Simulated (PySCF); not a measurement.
Geometry relaxation of OF₂

The run: geometry relaxation of OF₂ (oxygen difluoride), SMILES FOF. Method and program: HF/3-21G, RHF (PySCF 2.14.0).

The geometry comes from this level: PBE0-D4/def2-TZVP symmetrised.

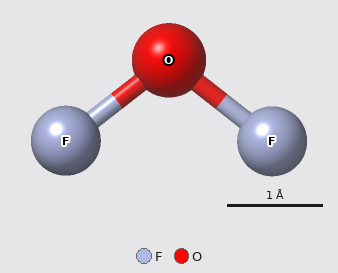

Fig. 1: The starting structure (ball-and-stick view, seen on its broad side).

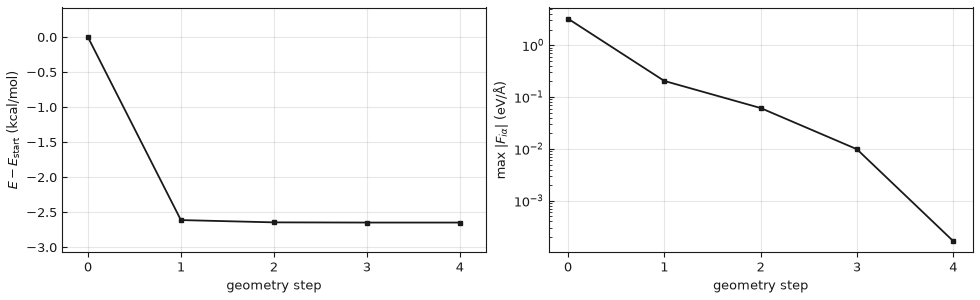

Fig. 2: Progress of the relaxation, step by step (steps are counted from 0).

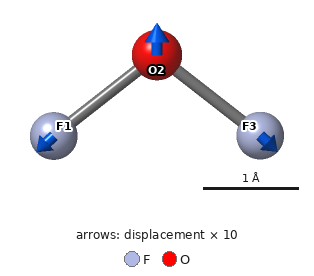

Fig. 3: The starting structure with the displacements as blue arrows, magnified 10 times (ball-and-stick view, seen at a tilt). The two geometries are laid on each other by the best rigid fit. After 4 geometry steps the energy has fallen by 2.65 kcal/mol. The largest force component goes from 3.3 to 0.00017 eV/Å. The largest move after the best rigid fit is that of O2, 0.034 Å. Largest moves by element: O 0.034 Å, F 0.025 Å. Among the contacts that change: F1–O2 1.381 → 1.427 Å. Among the angles that change: F1–O2–F3 103.9° → 101.6°. (Atoms are counted from 1 in the order of the input.)

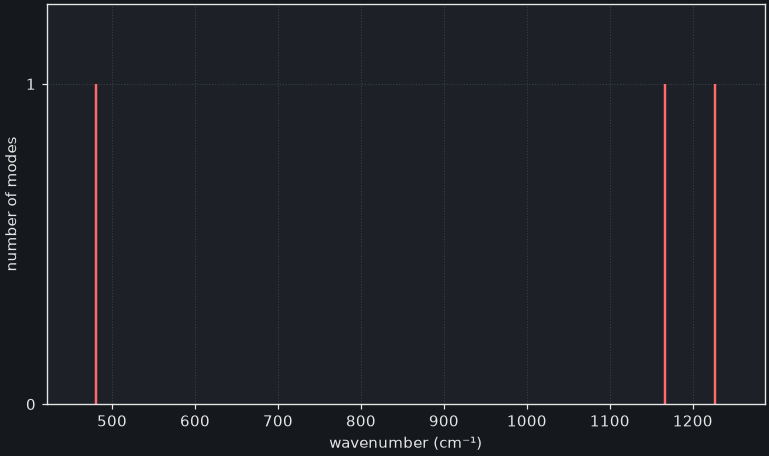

Fig. 4: Harmonic vibrational wavenumbers from the force constants; neighbouring modes closer than 3 cm⁻¹ are counted in one stick. 3 modes from 481 to 1227 cm⁻¹, none imaginary.

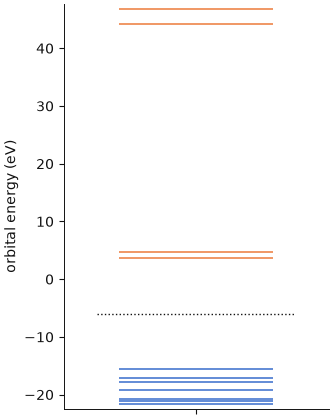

Fig. 5: Orbital energies near the frontier; the dotted line parts filled from empty levels, and levels within 0.02 eV of each other stand side by side. Highest filled −15.59 eV, lowest empty 3.65 eV, 19.24 eV apart.

These pictures come from the run below.

Input (input.py):
```python
# oxygen difluoride
from pyscf import gto, scf, symm
from pyscf.hessian import thermo
from pyscf.geomopt.geometric_solver import kernel as optimise

system = gto.Mole()
system.atom = [
    ('F', (0.953324, -0.308621, 0.491720)),
    ('O', (0.000537, 0.595234, 0.065479)),
    ('F', (-0.953776, -0.192652, -0.546863)),
]
system.basis = '3-21g'
system.spin = 0
system.max_memory = 1860
system.verbose = 3
system.build()

mf = scf.RHF(system)
mf.conv_tol = 1e-10
converged, mol_eq = optimise(mf, maxsteps=80)
print('converged:', converged)
print(mol_eq.tostring())

mf.reset(mol_eq)
system = mol_eq
mf.kernel()
e_tot = mf.e_tot
print('E(%s) = %.9f' % ('HF', e_tot))
hess = mf.Hessian().kernel()
modes = thermo.harmonic_analysis(system, hess)
thermo.dump_normal_mode(system, modes)
symm.geom.TOLERANCE = 1e-3  # for the symmetry number
th = thermo.thermo(mf, modes['freq_au'], 298.15, 101325)
thermo.dump_thermo(system, th)
```

Command:
```bash
OMP_NUM_THREADS=1 python input.py
```

What the program printed:
```
#|     Arguments passed to driver run_optimizer():      |#
customengine              <pyscf.geomopt.geometric_solver.PySCFEngine object>
maxiter                   80
----------------------------------------------------------
Custom engine selected.
Bonds will be generated from interatomic distances less than 1.20 times sum of covalent radii
9 internal coordinates being used (instead of 9 Cartesians)
Internal coordinate system (atoms numbered from 1):
Distance 1-2
Distance 2-3
Angle 1-2-3
Translation-X 1-3
Translation-Y 1-3
Translation-Z 1-3
Rotation-A 1-3
Rotation-B 1-3
Rotation-C 1-3
<class 'geometric.internal.Distance'> : 2
<class 'geometric.internal.Angle'> : 1
<class 'geometric.internal.TranslationX'> : 1
<class 'geometric.internal.TranslationY'> : 1
<class 'geometric.internal.TranslationZ'> : 1
<class 'geometric.internal.RotationA'> : 1
<class 'geometric.internal.RotationB'> : 1
<class 'geometric.internal.RotationC'> : 1
> ===== Optimization Info: ====
> Job type: Energy minimization
> Maximum number of optimization cycles: 80
> Initial / maximum trust radius (Angstrom): 0.100 / 0.300
> Convergence Criteria:
> Will converge when all 5 criteria are reached:
>  |Delta-E| < 1.00e-06
>  RMS-Grad  < 3.00e-04
>  Max-Grad  < 4.50e-04
>  RMS-Disp  < 1.20e-03
>  Max-Disp  < 1.80e-03
> === End Optimization Info ===

Geometry optimization cycle 1
Cartesian coordinates (Angstrom)
 Atom        New coordinates             dX        dY        dZ
   F   0.953324  -0.308621   0.491720    0.000000  0.000000  0.000000
   O   0.000537   0.595234   0.065479    0.000000  0.000000  0.000000
   F  -0.953776  -0.192652  -0.546863    0.000000  0.000000  0.000000

WARN: Mole.unit (angstrom) is changed to Bohr

converged SCF energy = -272.007253252833
--------------- RHF_Scanner gradients ---------------
         x                y                z
0 F    -0.0311646621     0.0335861294    -0.0135014548
1 O    -0.0000566109    -0.0633781325    -0.0069716425
2 F     0.0312212729     0.0297920031     0.0204730973
----------------------------------------------
cycle 1: E = -272.007253253  dE = -272.007  norm(grad) = 0.0928893
Step    0 : Gradient = 5.363e-02/6.376e-02 (rms/max) Energy = -272.0072532528
Hessian Eigenvalues: 5.00000e-02 5.00000e-02 5.00000e-02 ... 2.50000e-01 4.89674e-01 4.89676e-01

Geometry optimization cycle 2
Cartesian coordinates (Angstrom)
 Atom        New coordinates             dX        dY        dZ
   F   0.975881  -0.326679   0.502177    0.022557 -0.018058  0.010457
   O   0.000567   0.628605   0.069150    0.000030  0.033371  0.003671
   F  -0.976363  -0.207965  -0.560991   -0.022587 -0.015313 -0.014128
converged SCF energy = -272.011414052186
--------------- RHF_Scanner gradients ---------------
         x                y                z
0 F     0.0039276648    -0.0022319770     0.0019206921
1 O     0.0000036182     0.0039860800     0.0004385036
2 F    -0.0039312830    -0.0017541030    -0.0023591957
----------------------------------------------
cycle 2: E = -272.011414052  dE = -0.0041608  norm(grad) = 0.00801724
Step    1 : Displace = 3.171e-02/3.357e-02 (rms/max) Trust = 1.000e-01 (=) Grad = 4.629e-03/4.909e-03 (rms/max) E (change) = -272.0114140522 (-4.161e-03) Quality = 0.871
Hessian Eigenvalues: 5.00000e-02 5.00000e-02 5.00000e-02 ... 2.43232e-01 4.89675e-01 5.45972e-01

Geometry optimization cycle 3
Cartesian coordinates (Angstrom)
 Atom        New coordinates             dX        dY        dZ
   F   0.967815  -0.327617   0.497628   -0.008066 -0.000937 -0.004549
   O   0.000569   0.631461   0.069464    0.000003  0.002855  0.000314
   F  -0.968300  -0.209883  -0.556756    0.008063 -0.001918  0.004235
converged SCF energy = -272.011466305187
--------------- RHF_Scanner gradients ---------------
         x                y                z
0 F    -0.0002415311    -0.0005839098    -0.0001970862
1 O     0.0000010739     0.0011971238     0.0001316871
2 F     0.0002404572    -0.0006132140     0.0000653992
----------------------------------------------
cycle 3: E = -272.011466305  dE = -5.2253e-05  norm(grad) = 0.00152535
Step    2 : Displace = 7.779e-03/9.308e-03 (rms/max) Trust = 1.414e-01 (+) Grad = 8.807e-04/1.204e-03 (rms/max) E (change) = -272.0114663052 (-5.225e-05) Quality = 0.852
Hessian Eigenvalues: 5.00000e-02 5.00000e-02 5.00000e-02 ... 3.05761e-01 4.89675e-01 5.02537e-01

Geometry optimization cycle 4
Cartesian coordinates (Angstrom)
 Atom        New coordinates             dX        dY        dZ
   F   0.969626  -0.326631   0.498734    0.001811  0.000985  0.001106
   O   0.000567   0.629270   0.069223   -0.000002 -0.002190 -0.000241
   F  -0.970109  -0.208678  -0.557621   -0.001809  0.001205 -0.000865
converged SCF energy = -272.011470655192
--------------- RHF_Scanner gradients ---------------
         x                y                z
0 F    -0.0000287223     0.0000977884    -0.0000051245
1 O    -0.0000001752    -0.0001920748    -0.0000211304
2 F     0.0000288975     0.0000942864     0.0000262548
----------------------------------------------
cycle 4: E = -272.011470655  dE = -4.35001e-06  norm(grad) = 0.000241179
Step    3 : Displace = 2.295e-03/2.340e-03 (rms/max) Trust = 2.000e-01 (+) Grad = 1.392e-04/1.932e-04 (rms/max) E (change) = -272.0114706552 (-4.350e-06) Quality = 0.900
Hessian Eigenvalues: 5.00000e-02 5.00000e-02 5.00000e-02 ... 3.39882e-01 4.89675e-01 4.96618e-01

Geometry optimization cycle 5
Cartesian coordinates (Angstrom)
 Atom        New coordinates             dX        dY        dZ
   F   0.969525  -0.326732   0.498668   -0.000101 -0.000100 -0.000067
   O   0.000568   0.629483   0.069246    0.000000  0.000212  0.000023
   F  -0.970008  -0.208790  -0.557578    0.000101 -0.000112  0.000043
converged SCF energy = -272.011470706191
--------------- RHF_Scanner gradients ---------------
         x                y                z
0 F     0.0000022324    -0.0000017612     0.0000010377
1 O     0.0000000028     0.0000032505     0.0000003575
2 F    -0.0000022352    -0.0000014894    -0.0000013953
----------------------------------------------
cycle 5: E = -272.011470706  dE = -5.09993e-08  norm(grad) = 5.38676e-06
Step    4 : Displace = 1.779e-04/2.136e-04 (rms/max) Trust = 2.828e-01 (+) Grad = 3.110e-06/3.270e-06 (rms/max) E (change) = -272.0114707062 (-5.100e-08) Quality = 0.993
Hessian Eigenvalues: 5.00000e-02 5.00000e-02 5.00000e-02 ... 3.39882e-01 4.89675e-01 4.96618e-01
Converged! =D

converged: True
F           0.96952514       -0.32673151        0.49866757
O           0.00056765        0.62948259        0.06924640
F          -0.97000779       -0.20879008       -0.55757797
converged SCF energy = -272.011470706182
E(HF) = -272.011470706
Mode                                 0                   1                   2
Irrep
Freq [cm^-1]                      480.9014           1166.6655           1227.0437
Reduced mass [au]                  18.4000             17.2807             17.1130
Force const [Dyne/A]                2.5071             13.8581             15.1809
Char temp [K]                     691.9100           1678.5718           1765.4427
Normal mode                   x     y     z       x     y     z       x     y     z
       0   F                 0.12  0.04  0.07   -0.07  0.08 -0.03    0.07 -0.07  0.03
       1   O                -0.00 -0.10 -0.01   -0.00 -0.18 -0.02   -0.17  0.01 -0.09
       2   F                -0.12  0.05 -0.06    0.07  0.07  0.05    0.07  0.06  0.05
temperature 298.1500 [K]
pressure 101325.00 [Pa]
Rotational constants [GHz] 55.09250 10.87680 9.08347
Symmetry number 2
Zero-point energy (ZPE) 0.00655 [Eh]   17193.989 [J/mol]
                           tot       elec      trans        rot        vib
Entropy [J/mol/K]       246.446      0.000    158.494     84.638      3.314
Cv [J/mol/K]             32.089      0.000     12.472     12.472      7.146
Cp [J/mol/K]             40.404      0.000     20.786     12.472      7.146
Internal energy [J/mol]                      3718.434   3718.434  17910.222
Internal energy [Eh]   -272.00182  -272.01147
Enthalpy [J/mol]                             6197.391   3718.434  17910.222
Enthalpy [Eh]          -272.00087
Gibbs free energy [J/mol]                  -41057.663 -21516.421  16922.170
Gibbs free energy [Eh] -272.02886
```

Trajectory as extended XYZ (Å, eV, eV/Å), 5 frames, from step=0 to step=4:
```
3
Properties=species:S:1:pos:R:3:forces:R:3 step=0 energy=-7401.69443
F     0.9533   -0.3086    0.4917    1.6026  -1.7271   0.6943
O     0.0005    0.5952    0.0655    0.0029   3.2590   0.3585
F    -0.9538   -0.1927   -0.5469   -1.6055  -1.5320  -1.0528
3
Properties=species:S:1:pos:R:3:forces:R:3 step=1 energy=-7401.80765
F     0.9759   -0.3267    0.5022   -0.2020   0.1148  -0.0988
O     0.0006    0.6286    0.0692   -0.0002  -0.2050  -0.0225
F    -0.9764   -0.2080   -0.5610    0.2022   0.0902   0.1213
3
Properties=species:S:1:pos:R:3:forces:R:3 step=2 energy=-7401.80907
F     0.9678   -0.3276    0.4976    0.0124   0.0300   0.0101
O     0.0006    0.6315    0.0695   -0.0001  -0.0616  -0.0068
F    -0.9683   -0.2099   -0.5568   -0.0124   0.0315  -0.0034
3
Properties=species:S:1:pos:R:3:forces:R:3 step=3 energy=-7401.80919
F     0.9696   -0.3266    0.4987    0.0015  -0.0050   0.0003
O     0.0006    0.6293    0.0692    0.0000   0.0099   0.0011
F    -0.9701   -0.2087   -0.5576   -0.0015  -0.0048  -0.0014
3
Properties=species:S:1:pos:R:3:forces:R:3 step=4 energy=-7401.80919
F     0.9695   -0.3267    0.4987   -0.0001   0.0001  -0.0001
O     0.0006    0.6295    0.0692    0.0000  -0.0002   0.0000
F    -0.9700   -0.2088   -0.5576    0.0001   0.0001   0.0001
```

Key numbers:

```tsv
quantity	value
outcome	converged
total energy	−272.011471 hartree
basis functions	27
HOMO	−15.59 eV
LUMO	3.65 eV
zero-point energy	0.006549 hartree
dipole moment	0.31 D
wavenumbers, lowest and highest	481 and 1227 cm⁻¹
hardware	1 thread of Arm Neoverse V1, 24 GiB of memory available, shared host
wall time	1.8 s
peak memory	0.13 GiB
```
